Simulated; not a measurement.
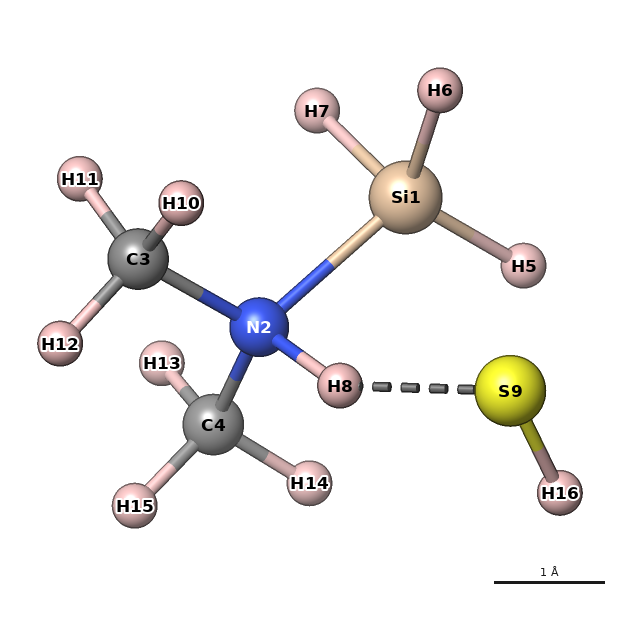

(Drawn from a calculation with the program.)

Broken lines mark hydrogen bonds. Geometry: start.

Tabulate the hydrogen bonds (donors O, N, F, S, Cl) with their geometry.

| D–H···A | D–H (Å) | H···A (Å) | angle (°) | kind |
| --- | --- | --- | --- | --- |
| N2–H8···S9 | 1.19 | 1.72 | 148 | intermolecular |

Time and hardware: the PBE0-D4/def2-SVP run behind this (16 atoms in its input) took 4.9 min of wall time on 8 threads of Intel Xeon at 2.5 GHz. The host was shared, and the program was a development build.
